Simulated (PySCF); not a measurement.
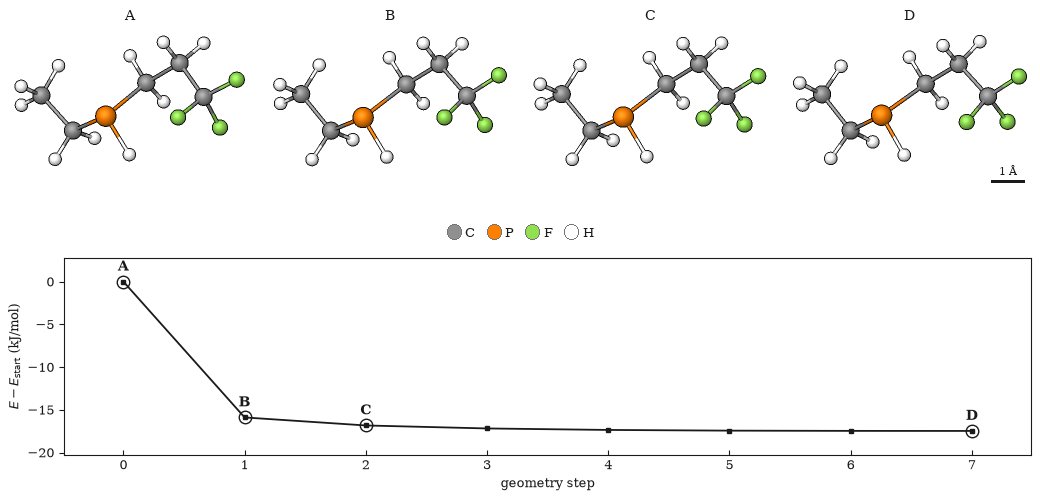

Frames of a relaxation of C₅H₁₀F₃P, marked on the history of the run. A ball-and-stick model, seen at a tilt.

The start comes from GFN2-xTB. Its atoms were then displaced at random by about 0.01 Å.

These are results of PBE0-D3(BJ)/def2-SVP geometry optimisation, gas phase (PySCF 2.14.0, density-fitted response routines), not measurements. 

What happens along the run?

After 7 geometry steps the energy has fallen by 17.5 kJ/mol. The atom that moves furthest after the best rigid fit is an F atom (0.33 Å). By element the largest moves are F 0.33 Å, H 0.26 Å, C 0.15 Å, P 0.14 Å. Near-neighbour distances that change, for instance: C–H 1.059 → 1.101 Å, C–C 1.557 → 1.522 Å, H–P 1.398 → 1.426 Å, C–H 1.083 → 1.102 Å. Bond angles that change, for instance: P–C–C 111.0° → 115.5°, P–C–H 109.6° → 105.4°, C–P–H 93.2° → 96.6°. Cost: 2.3 min on 1 thread of Intel(R) Xeon(R) Platinum 8559C, on a shared host. From step 0 to 1: an F atom moves most (0.21 Å), energy −15.9 kJ/mol. From step 1 to 2: an F atom moves most (0.07 Å), energy −0.94 kJ/mol. From step 2 to 7: an F atom moves most (0.17 Å), energy −0.64 kJ/mol.

| step | E − E(0), kJ/mol |
| --- | --- |
| 0 | 0.00 |
| 1 | -15.90 |
| 2 | -16.83 |
| 3 | -17.18 |
| 4 | -17.36 |
| 5 | -17.44 |
| 6 | -17.47 |
| 7 | -17.48 |
